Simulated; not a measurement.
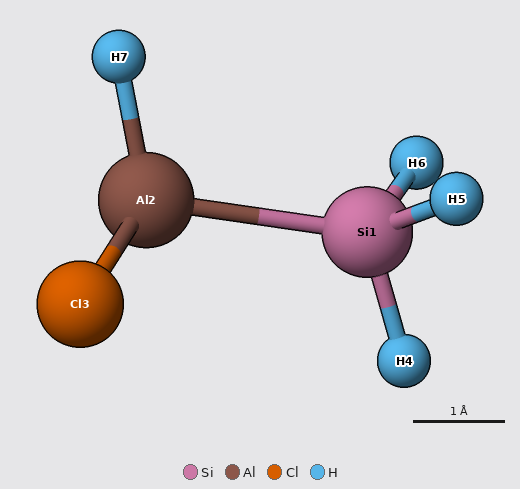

**Figure 1.** The structure (ball-and-stick view, seen at a tilt; atoms are numbered from 1 in the order of the input). Sticks mark near contacts. Bond lengths as drawn: Al–Cl 2.23 Å, Al–H 1.63 Å, Al–Si 2.49 Å and H–Si 1.52 Å.

Single-point calculation of AlSiH4Cl (charge −1)

System: AlSiH4Cl, charge −1, multiplicity 2.
Method: MP2/def2-TZVP, UHF.

The geometry was optimised with PBE0/def2-SVP.

## What the program printed
```
Functional definition: HF
  name "HF"
  exchange = exact_x
  correlation = 0
860 factors; integrals over basis functions are off by at most 8.2e-4 eV
mean field evaluation 1: about -27013.4527 eV, gradient 1.1e1 eV
mean field evaluation 2: about -27013.4682 eV, gradient 1.1e1 eV
mean field evaluation 4: about -27015.0877 eV, gradient 1.7e0 eV
mean field evaluation 8: about -27015.1437 eV, gradient 1.6e-3 eV
mean field -27015.14373338 eV, -992.7882206797 hartree, gradient 1.7e-6 eV, S^2 0.756458; 0 other end points of the search recorded, 0 dependent functions left out
15 core orbitals not correlated: weight in the atoms' cores, before any rotation towards them, 1.000 or more for the frozen orbitals, at most 0.000 for the correlated occupied ones
reference -27015.14373338 eV, -992.7882206797 hartree; 10, 9 occupied and 110, 111 virtual orbitals, 860 factors
second order -10.48300386 eV of doubles, -0.00000000 eV of singles
Total energy: -27025.62673724 eV, -993.1734639658 hartree
```

This output came from the following input.

## The input
```yaml
crystal:
  periodic: [false, false, false]
  atoms:
    - {symbol: Si, position_ang: [-0.810433, 0.505152, -0.258318]}
    - {symbol: Al, position_ang: [0.912780, -0.893308, 0.870734]}
    - {symbol: Cl, position_ang: [1.760555, -2.368943, -0.563221]}
    - {symbol: H, position_ang: [-2.028607, -0.251564, -0.748161]}
    - {symbol: H, position_ang: [-0.460983, 1.353044, -1.472031]}
    - {symbol: H, position_ang: [-1.418478, 1.529532, 0.682059]}
    - {symbol: H, position_ang: [2.106365, 0.058086, 1.443339]}
basis:
  gaussian:
    orbitals: def2-TZVP
total_charge: -1
correlation:
  method: mp2
  frozen_orbitals: {Al: 5, Cl: 5, H: 0, Si: 5}
magnetization:
  spin_polarized: true
  initial_magnetization: 1
```

Command:
```bash
dft run run.yaml --threads 1 --pin off --max-ram 3480MiB --events-out events.jsonl --progress --plain --runs-dir runs
```

## Results in brief

- outcome: converged
- total energy: −993.173464 hartree
- SCF energy: −992.788221 hartree
- MP2 energy: −993.173464 hartree
- correlation energy: −0.385243 hartree
- basis functions: 135
- ⟨S²⟩: 0.756
- SCF solution under orbital rotations: stable
- hardware: 1 thread of Arm Neoverse V1, 112 GiB of memory available, shared host
- wall time: 4.2 s
- peak memory: 0.26 GiB
